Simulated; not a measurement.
**Electron scattering at the Σ3 (112) boundary in fcc Al, starting shift (0, 0.5)**

Aim: the relaxed structure and the specific resistance of the Σ3 (112) boundary in fcc Al, starting shift (0, 0.5).

Method: plane-wave DFT, PBE, PAW files; relaxation of a bicrystal slab with its lowest layers held; PAW set soft_1, in the first sound run; inputs show where later runs differ.

## (1) The structure

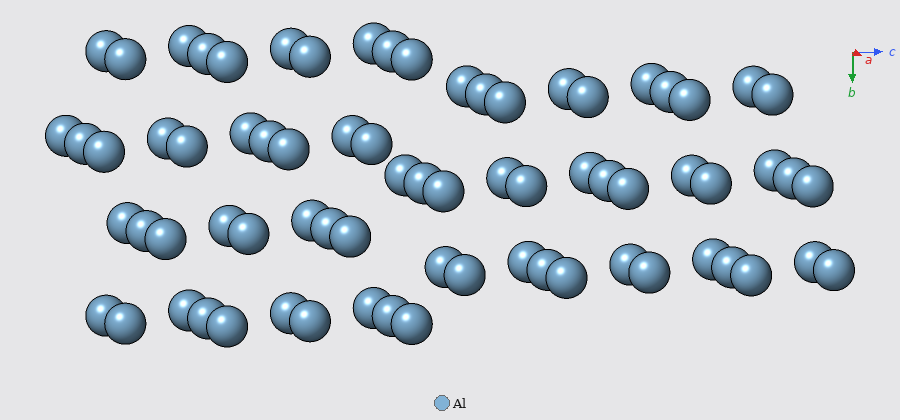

Start, viewed from the side, with the c axis across the page; aluminium light blue. 2×1×1 cells are drawn. Some periodic images of atoms are drawn too.

The cell holds 25 atoms: 25 Al. Cell: a = 2.862 Å, b = 7.011 Å, c = 30.855 Å, α = 90.0°, β = 90.0°, γ = 90.0°. It derives from Al. built on the (1 1 2) plane; 0 overlapping atoms removed and the grains opened by 0.85 Å. Vacuum lies along c.

## (2) Relaxing the bicrystal

The boundary is built by mirroring the lower grain in the boundary plane and removing any atoms that overlap. A thin bicrystal slab is relaxed first, with the lowest layers held and the upper grain free to shift and open.

Contents of input.yaml:

```yaml
crystal:
  lattice:
    - [2.862347037, 0.0, 0.0]
    - [0.0, 7.0112897075, 0.0]
    - [0.0, 0.0, 30.8546335726]
  atoms:
    - { symbol: Al, position: [0.0, 0.3333333334, 0.1620502149] }
    - { symbol: Al, position: [0.5, 0.0, 0.1888302579] }
    - { symbol: Al, position: [0.0, 0.6666666667, 0.215610301] }
    - { symbol: Al, position: [0.5, 0.3333333334, 0.2423903441] }
    - { symbol: Al, position: [1.0, 0.0, 0.2691703872] }
    - { symbol: Al, position: [0.5, 0.6666666667, 0.2959504302] }
    - { symbol: Al, position: [0.0, 0.3333333334, 0.3227304733] }
    - { symbol: Al, position: [0.5, 0.0, 0.3495105164] }
    - { symbol: Al, position: [0.0, 0.6666666667, 0.3762905595] }
    - { symbol: Al, position: [0.5, 0.3333333333, 0.4030706026] }
    - { symbol: Al, position: [0.0, 0.0, 0.4298506456] }
    - { symbol: Al, position: [0.0, 0.5, 0.4573991822] }
    - { symbol: Al, position: [0.5, 0.8333333333, 0.4841792252] }
    - { symbol: Al, position: [0.0, 0.1666666667, 0.5109592683] }
    - { symbol: Al, position: [0.5, 0.5, 0.5377393114] }
    - { symbol: Al, position: [0.0, 0.8333333334, 0.5645193545] }
    - { symbol: Al, position: [0.5, 0.1666666667, 0.5912993975] }
    - { symbol: Al, position: [1.0, 0.5, 0.6180794406] }
    - { symbol: Al, position: [0.5, 0.8333333334, 0.6448594837] }
    - { symbol: Al, position: [0.0, 0.1666666667, 0.6716395268] }
    - { symbol: Al, position: [0.5, 0.5, 0.6984195699] }
    - { symbol: Al, position: [0.0, 0.8333333334, 0.7251996129] }
    - { symbol: Al, position: [0.5, 0.1666666667, 0.751979656] }
    - { symbol: Al, position: [1.0, 0.5000000001, 0.7787596991] }
    - { symbol: Al, position: [0.5, 0.8333333334, 0.8055397422] }
kpoints:
  mp_grid: { grid: [8, 4, 1] }
hamiltonian:
  xc: pbe
  pseudopotentials: { kind: paw, paw: { folder: soft_1 } }
scf:
  occupations: { method: fermi_dirac, width: 0.1 }
relax:
  f_tol: 0.03
  max_steps: 80
  constraints: [{ sites: [0, 1, 2, 3] }]
```

Launch:

```
$ dft run input.yaml --threads 4 --pin off --max-ram 15360MiB --backend cpu --events-out ev --progress --plain --runs-dir out
```

Numbers of over 12 decimals in the logs are rounded to 6 here.

The program printed:

```text
Engine: dft, aarch64-unknown-linux-gnu
Pseudopotentials: kind: paw
Pseudopotential: Al, paw, valence charge 3, recommended cutoff 420 eV (normal), soft_1/Al.paw
Functional definition: PBE
  parameter kappa = 0.804
  parameter beta = 0.066725
  exchange = pbe_x(kappa = kappa, mu = beta*pi^2/3)
  correlation = pbe_c(beta = beta)
Crystal: 25 atoms, lattice volume = 619.214 Å³
Basis set: ecut = 420 eV, 12125 PW (Γ), exchange–correlation on 40×96×432 points (8 copies of the dense FFT grid, shifted against one another)
Bands: 63, of which v1, the nominal top of the filled ones, is band 38 counted from 1 (37 counted from 0)
Symmetry: 2 space group operations
Space group: Pm (ITA 6), of the structure as read, at distance tolerance 8.5e-5 Å
k-points: 15 of 32 (time reversal used)
Non-local potential: Al, projectors of the file, l = 0: 2, l = 1: 2, l = 2: 1
PAW form: soft (Blöchl's): semilocal exchange-correlation on the pseudo side does not see the compensation charge
PAW one-centre angular grid: Al, 110 points (default); XC on 64 Gauss nodes
Initial density: superposition of atomic densities (neutral atoms: chi_scale 0, normalization atom)
Initial wavefunctions: pseudopotential atomic-orbital guess
Functional: x = pbe(κ = 0.804, μ = 0.219515), c = pbe(β = 0.066725)
SCF iter   1: F=—  HF=-13437.119832 eV  |F-HF|=—  |Δ(HF+E_count)|=         —  Δρ=2.18e-2  dr2=4.58e1  ethr=3.10e-3  ⟨swp⟩=9.3  Hψ=5688  notcnv=0  defer=23
preconditioner: auto → LDOS  [metal: Δε(μ)=0.021 eV  Ē_g=6.742 eV  σ=0.100 eV  W_gap=0.05  n_scr=66 (ndim 8)  ℏωp=12.9 eV  f_vac=0.234  D(μ)=10.06/eV (n_scr^D=46)  β→1.0]
SCF iter   2: F=—  HF=-13434.497221 eV  |F-HF|=—  |Δ(HF+E_count)|=    2.62e0  Δρ=7.64e-3  dr2=1.85e0  ethr=3.10e-3  ⟨swp⟩=5.9  Hψ=2444  notcnv=0  defer=72
SCF iter   3: F=—  HF=-13434.410269 eV  |F-HF|=—  |Δ(HF+E_count)|=   8.70e-2  Δρ=1.89e-3  dr2=1.32e-1  ethr=2.47e-3  ⟨swp⟩=4.4  Hψ=1693  notcnv=0  defer=69
SCF iter   4: F=—  HF=-13434.398432 eV  |F-HF|=—  |Δ(HF+E_count)|=   1.18e-2  Δρ=3.62e-4  dr2=1.90e-3  ethr=1.77e-4  ⟨swp⟩=2.3  Hψ=1509  notcnv=0  defer=69
SCF iter   5: F=—  HF=-13434.398903 eV  |F-HF|=—  |Δ(HF+E_count)|=   4.71e-4  Δρ=1.23e-4  dr2=2.10e-4  ethr=2.53e-6  ⟨swp⟩=2.6  Hψ=1562  notcnv=0  defer=69
SCF iter   6: F=-13434.398905 eV  HF=-13434.398914 eV  |F-HF|=9.34e-6  |Δ(HF+E_count)|=   1.08e-5  Δρ=2.07e-5  dr2=1.44e-5  ethr=3.00e-8  ⟨swp⟩=3.7  Hψ=3936  notcnv=0
SCF 1 converged in 6 iterations: F = -13434.398905 eV  dr2 = 1.44e-5
  greatest PAW one-centre occupation: 0.488 electrons in one spin orbital (limit 2), on the Al atom at site 0 (counted from 0), in its partial waves of l = 0
relax step   1: F+E_penalty+E_count = -13434.39890451 eV  Δ(F+E_penalty+E_count) = +0.000e0 eV  max|allowed force component| = 1.547e0 eV/Å  Δτ_max = 0.0000 Å  (6 SCF iters, dr2 threshold 2.25e-5 eV, accepted)
Initial density: handed on by an earlier stage of this run
Initial wavefunctions: those handed on with the density
iter 1 solved again at ethr=1.55e-3 eV; its pass at ethr=3.10e-3 eV (dr2=1.16e0 eV) is discarded
SCF iter   1: F=—  HF=-13434.879049 eV  |F-HF|=—  |Δ(HF+E_count)|=         —  Δρ=3.22e-3  dr2=9.46e-1  ethr=1.55e-3  ⟨swp⟩=1.2  Hψ=3776  notcnv=0  defer=53
preconditioner: auto → LDOS  [metal: Δε(μ)=0.031 eV  Ē_g=6.613 eV  σ=0.100 eV  W_gap=0.08  n_scr=66 (ndim 8)  ℏωp=12.9 eV  f_vac=0.246  D(μ)=9.70/eV (n_scr^D=42)  β→1.0]
SCF iter   2: F=—  HF=-13434.827538 eV  |F-HF|=—  |Δ(HF+E_count)|=   5.15e-2  Δρ=1.56e-3  dr2=5.07e-2  ethr=1.26e-3  ⟨swp⟩=2.4  Hψ=1262  notcnv=0  defer=53
SCF iter   3: F=—  HF=-13434.818118 eV  |F-HF|=—  |Δ(HF+E_count)|=   9.42e-3  Δρ=3.42e-4  dr2=3.85e-3  ethr=6.76e-5  ⟨swp⟩=2.7  Hψ=1719  notcnv=0  defer=58
SCF iter   4: F=—  HF=-13434.817388 eV  |F-HF|=—  |Δ(HF+E_count)|=   7.30e-4  Δρ=5.90e-5  dr2=7.76e-5  ethr=5.13e-6  ⟨swp⟩=2.3  Hψ=1352  notcnv=0  defer=58
SCF iter   5: F=-13434.817392 eV  HF=-13434.817392 eV  |F-HF|=2.61e-7  |Δ(HF+E_count)|=   3.10e-6  Δρ=1.69e-5  dr2=1.86e-6  ethr=1.03e-7  ⟨swp⟩=4.4  Hψ=2763  notcnv=0
SCF 2 converged in 5 iterations: F = -13434.817392 eV  dr2 = 1.86e-6
relax step   2: F+E_penalty+E_count = -13434.81739183 eV  Δ(F+E_penalty+E_count) = -4.185e-1 eV  max|allowed force component| = 4.769e-1 eV/Å  Δτ_max = 0.1213 Å  (5 SCF iters, dr2 threshold 1.00e-4 eV, accepted)
iter 1 solved again at ethr=9.13e-4 eV; its pass at ethr=3.10e-3 eV (dr2=6.85e-1 eV) is discarded
SCF iter   1: F=—  HF=-13434.931717 eV  |F-HF|=—  |Δ(HF+E_count)|=         —  Δρ=3.13e-3  dr2=6.09e-1  ethr=9.13e-4  ⟨swp⟩=1.0  Hψ=3815  notcnv=0  defer=56
preconditioner: auto → LDOS  [metal: Δε(μ)=0.035 eV  Ē_g=6.583 eV  σ=0.100 eV  W_gap=0.09  n_scr=66 (ndim 8)  ℏωp=12.9 eV  f_vac=0.242  D(μ)=9.47/eV (n_scr^D=42)  β→1.0]
SCF iter   2: F=—  HF=-13434.902137 eV  |F-HF|=—  |Δ(HF+E_count)|=   2.96e-2  Δρ=8.33e-4  dr2=1.51e-2  ethr=8.12e-4  ⟨swp⟩=1.7  Hψ=957  notcnv=0  defer=56
SCF iter   3: F=—  HF=-13434.898472 eV  |F-HF|=—  |Δ(HF+E_count)|=   3.67e-3  Δρ=2.15e-4  dr2=1.38e-3  ethr=2.02e-5  ⟨swp⟩=2.0  Hψ=1473  notcnv=0  defer=56
SCF iter   4: F=—  HF=-13434.898369 eV  |F-HF|=—  |Δ(HF+E_count)|=   1.03e-4  Δρ=4.96e-5  dr2=5.97e-5  ethr=1.84e-6  ⟨swp⟩=1.2  Hψ=1011  notcnv=0  defer=56
SCF iter   5: F=-13434.898372 eV  HF=-13434.898375 eV  |F-HF|=2.96e-6  |Δ(HF+E_count)|=   6.64e-6  Δρ=1.35e-5  dr2=4.28e-6  ethr=1.90e-8  ⟨swp⟩=5.5  Hψ=3196  notcnv=0
SCF 3 converged in 5 iterations: F = -13434.898372 eV  dr2 = 4.28e-6
relax step   3: F+E_penalty+E_count = -13434.89837238 eV  Δ(F+E_penalty+E_count) = -8.098e-2 eV  max|allowed force component| = 7.982e-2 eV/Å  Δτ_max = 0.1472 Å  (5 SCF iters, dr2 threshold 1.42e-5 eV, accepted)
[...]
relax step   4: F+E_penalty+E_count = -13434.90490193 eV  Δ(F+E_penalty+E_count) = -6.530e-3 eV  max|allowed force component| = 2.302e-2 eV/Å  Δτ_max = 0.0662 Å  (6 SCF iters, accepted)
SCF iter   1: F=—  HF=-13434.907540 eV  |F-HF|=—  |Δ(HF+E_count)|=         —  Δρ=7.51e-4  dr2=2.47e-2  ethr=4.72e-4  ⟨swp⟩=3.3  Hψ=2243  notcnv=0  defer=58
preconditioner: auto → LDOS  [metal: Δε(μ)=0.027 eV  Ē_g=6.569 eV  σ=0.100 eV  W_gap=0.07  n_scr=66 (ndim 8)  ℏωp=12.9 eV  f_vac=0.240  D(μ)=9.47/eV (n_scr^D=42)  β→1.0]
SCF iter   2: F=—  HF=-13434.906262 eV  |F-HF|=—  |Δ(HF+E_count)|=   1.28e-3  Δρ=1.42e-4  dr2=1.84e-3  ethr=3.30e-5  ⟨swp⟩=1.7  Hψ=1114  notcnv=0  defer=57
SCF iter   3: F=—  HF=-13434.906059 eV  |F-HF|=—  |Δ(HF+E_count)|=   2.03e-4  Δρ=3.91e-5  dr2=4.10e-5  ethr=2.46e-6  ⟨swp⟩=2.0  Hψ=1406  notcnv=0  defer=57
SCF iter   4: F=—  HF=-13434.906077 eV  |F-HF|=—  |Δ(HF+E_count)|=   1.83e-5  Δρ=8.76e-6  dr2=1.63e-6  ethr=5.47e-8  ⟨swp⟩=2.5  Hψ=1467  notcnv=0  defer=57
SCF iter   5: F=—  HF=-13434.906077 eV  |F-HF|=—  |Δ(HF+E_count)|=   5.10e-8  Δρ=2.27e-6  dr2=1.33e-7  ethr=1.33e-10  ⟨swp⟩=5.6  Hψ=3436  notcnv=0
SCF iter   6: F=-13434.906077 eV  HF=-13434.906077 eV  |F-HF|=1.75e-9  |Δ(HF+E_count)|=   1.52e-8  Δρ=8.13e-7  dr2=1.03e-8  ethr=1.33e-10  ⟨swp⟩=4.2  Hψ=2684  notcnv=0
SCF 5 converged in 6 iterations: F = -13434.906077 eV  dr2 = 1.03e-8
relax step   5: F+E_penalty+E_count = -13434.90607723 eV  Δ(F+E_penalty+E_count) = -1.175e-3 eV  max|allowed force component| = 1.476e-2 eV/Å  Δτ_max = 0.0374 Å  (6 SCF iters, accepted)
SCF converged after 6 iterations
Free energy (F): -13434.906077 eV
Harris-Foulkes:  -13434.906077 eV  (|F-HF|=1.75e-9)
Internal energy: -13434.588244 eV  (E = F + TS)
E sigma→0 (E₀):  -13434.747160 eV
Entropy (-TS):   -0.317834 eV (-12.713 meV/atom)
Fermi energy:    3.929429 eV
--- Per-component energies (eV) ---
  E_band       = -22.555494
  E_kinetic    = 547.168536
  E_local      = -12819.933821  (includes V_loc(G=0)·N_el)
  E_nonlocal   = 251.656011
  E_hartree    = 6401.326796
  E_xc         = -933.053637
  E_vxc        = -716.909375  (∫ρ·V_xc dr)
  E_paw        = -11734.791504  (= ΣΔE_a)
  E_vpaw       = -87.193042  (= ΣTr[D̂ρ^β])
  E_aug_tail   = -0.000054  (compensation charges beyond the density's cutoff)
  E_ewald      = 4853.039429
  E_smearing   = -0.317834  (= −TS)
  E_closure    = -0.000000  (closes the sum)
  Σ components = -13434.906077   (vs F -13434.906077, Δ=0.00e0)
--- Forces (eV/Å), atoms counted from 1 ---
  atom   1  Al     0.00000000    -0.03948964     0.11339155
  atom   2  Al     0.00000000     0.02742851     0.05400539
  atom   3  Al     0.00000000     0.07435463    -0.20067999
  atom   4  Al     0.00000000    -0.05429817     0.02178599
  atom   5  Al     0.00000000    -0.00198716     0.00061233
  atom   6  Al     0.00000000     0.00104844    -0.00374716
  atom   7  Al     0.00000000    -0.00195579     0.00589658
  atom   8  Al     0.00000000     0.00160886    -0.00196679
  atom   9  Al     0.00000000     0.00032735     0.00602938
  atom  10  Al     0.00000000     0.01326916    -0.00380949
  atom  11  Al     0.00000000    -0.00444200     0.01089769
  atom  12  Al     0.00000000    -0.01475798    -0.00298120
  atom  13  Al     0.00000000     0.00600567    -0.00664597
  atom  14  Al     0.00000000    -0.00041808    -0.00380295
  atom  15  Al     0.00000000     0.00199770     0.00256266
  atom  16  Al     0.00000000    -0.00317825     0.00021278
  atom  17  Al     0.00000000    -0.00059445     0.00186403
  atom  18  Al     0.00000000    -0.00120714    -0.00018714
  atom  19  Al     0.00000000    -0.00098477    -0.00207140
  atom  20  Al     0.00000000     0.00044230     0.00570563
  atom  21  Al     0.00000000    -0.00201475     0.00159301
  atom  22  Al     0.00000000     0.00088517     0.00261838
  atom  23  Al     0.00000000    -0.00268863    -0.00040352
  atom  24  Al     0.00000000     0.00087273    -0.00165028
  atom  25  Al     0.00000000    -0.00021911     0.00076553
  max |Σ_I F_I| component: 4.96e-6 eV/Å
--- Relaxed structure (5 steps of the walk, 5 accepted, 0 SCFs on fresh bases) ---
  F+E_penalty+E_count = -13434.90607723 eV   max|allowed force component| = 1.476e-2 eV/Å
  atoms:
    - { symbol: Al, position: [0.0, 0.3333333334, 0.162050] }
    - { symbol: Al, position: [0.5, 0.0, 0.188830] }
    - { symbol: Al, position: [0.0, 0.666667, 0.215610] }
    - { symbol: Al, position: [0.5, 0.3333333334, 0.2423903441] }
    - { symbol: Al, position: [1.0, 0.00105065, 0.269548] }
    - { symbol: Al, position: [0.5, 0.667112, 0.296414] }
    - { symbol: Al, position: [0.0, 0.334069, 0.321205] }
    - { symbol: Al, position: [0.5, -0.0021225, 0.349206] }
    - { symbol: Al, position: [0.0, 0.670483, 0.378648] }
    - { symbol: Al, position: [0.5, 0.335912, 0.400585] }
    - { symbol: Al, position: [0.0, 0.013709, 0.428703] }
    - { symbol: Al, position: [0.0, 0.509200, 0.466733] }
    - { symbol: Al, position: [0.5, 0.832908, 0.493707] }
    - { symbol: Al, position: [0.0, 0.168473, 0.516396] }
    - { symbol: Al, position: [0.5, 0.495795, 0.546065] }
    - { symbol: Al, position: [0.0, 0.829636, 0.572870] }
    - { symbol: Al, position: [0.5, 0.161846, 0.598134] }
    - { symbol: Al, position: [1.0, 0.491683, 0.625356] }
    - { symbol: Al, position: [0.5, 0.828271, 0.652880] }
    - { symbol: Al, position: [0.0, 0.160130, 0.680310] }
    - { symbol: Al, position: [0.5, 0.493725, 0.704808] }
    - { symbol: Al, position: [0.0, 0.825834, 0.731168] }
    - { symbol: Al, position: [0.5, 0.160336, 0.762444] }
    - { symbol: Al, position: [1.0, 0.493639, 0.784658] }
    - { symbol: Al, position: [0.5, 0.821073, 0.810547] }
```

It took 60 s on 4 threads of Arm Neoverse V1, shared host; peak memory 1.2 GiB; 3.9 min of CPU time.

Step by step:

```csv
step,energy less that of the first step (eV),largest force component (eV/Å)
1,0.0000,1.5475
2,-0.4185,0.4769
3,-0.4995,0.0798
4,-0.5060,0.0230
5,-0.5072,0.0148
```

The run keeps the 2 symmetry operations that it works with, so distortions that break them were not tested.

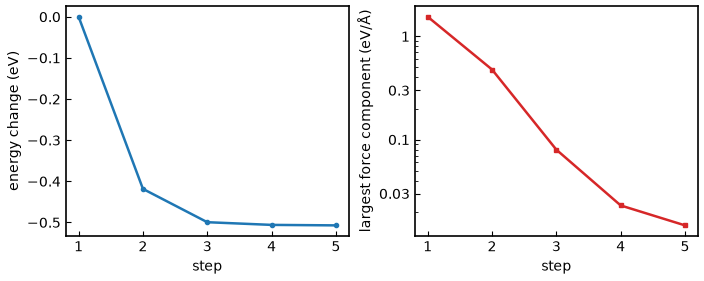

Energy and largest force along the relaxation.

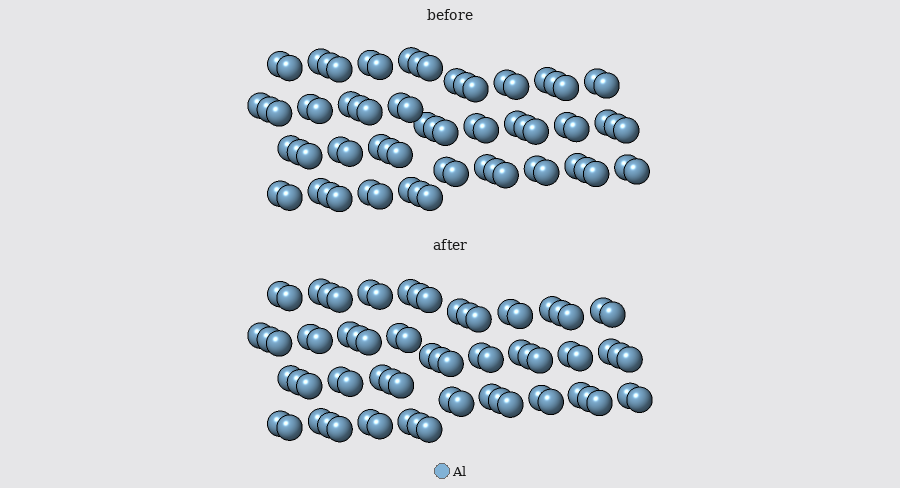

The structure before and after the relaxation, drawn at the same scale.

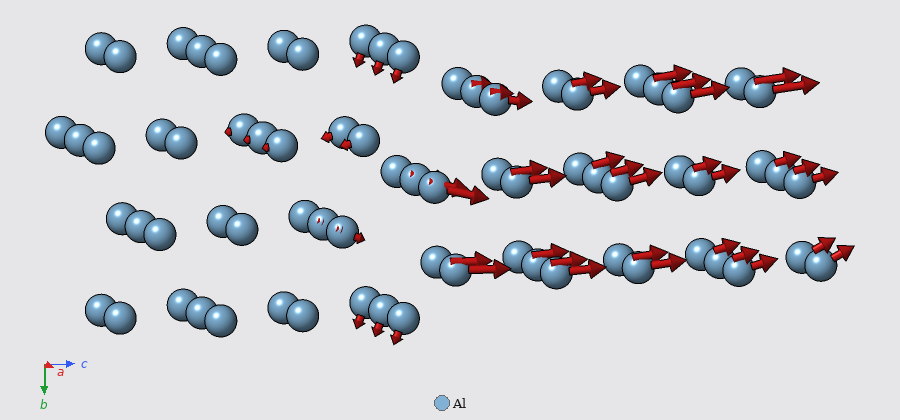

Displacements in the relaxation, exaggerated; the longest in the cell stands for 0.33 Å. 2×1×1 cells are drawn. Some periodic images of atoms are drawn too.

The atoms that moved most (Å):

```csv
atom,dx,dy,dz,length
Al23,0.000,-0.044,0.323,0.326
Al12,0.000,0.065,0.288,0.295
Al13,0.000,-0.003,0.294,0.294
Al20,0.000,-0.046,0.268,0.271
Al16,0.000,-0.026,0.258,0.259
Al15,0.000,-0.029,0.257,0.259
Al19,0.000,-0.035,0.247,0.250
Al18,0.000,-0.058,0.225,0.232
```

Numbers from this step:

| Quantity | Value |
| --- | --- |
| free energy | -13434.9061 eV |
| energy at zero smearing | -13434.7472 eV |
| Fermi energy | 3.929 eV |

The largest force component on a free atom ends at 0.015 eV/Å, under the tolerance of 0.03, after 5 steps.

[end of part 1 of 3]

[Logs are printed without paths, hosts, clocks, repeated set-up lines and the standing remarks that a program may print on its own settings, such as how far it seeks lower states.]

[Hosts, paths, dates, database ids (printed as entryN), source tags and the programs' standing remarks are cut or masked in the printed files.]
